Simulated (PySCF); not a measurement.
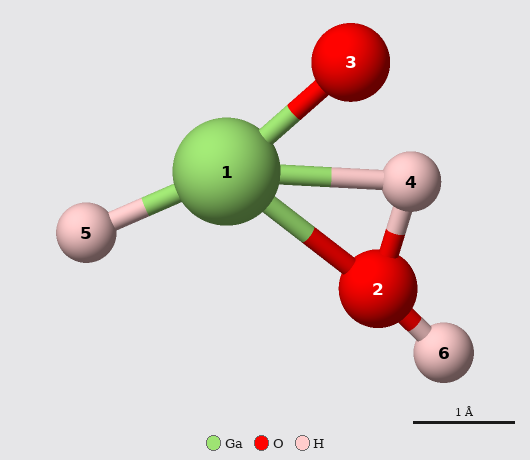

Simulated data, not a measurement (program: PySCF).

Numbered structure. Geometry: start.

What is the geometry at O2?

O2 has 3 neighbours (Ga1 at 1.98, H4 at 1.17, H6 at 0.96 Å); the arrangement is T-shaped.

What is the dihedral angle O3–Ga1–H4–O2?

180° in size, that is anti.

Cost: the PBE0-D4/def2-SVP run behind this (6 atoms in its input) took 23 s on 4 threads of Intel Xeon Platinum 8581C. The host was shared, so the time is rough.
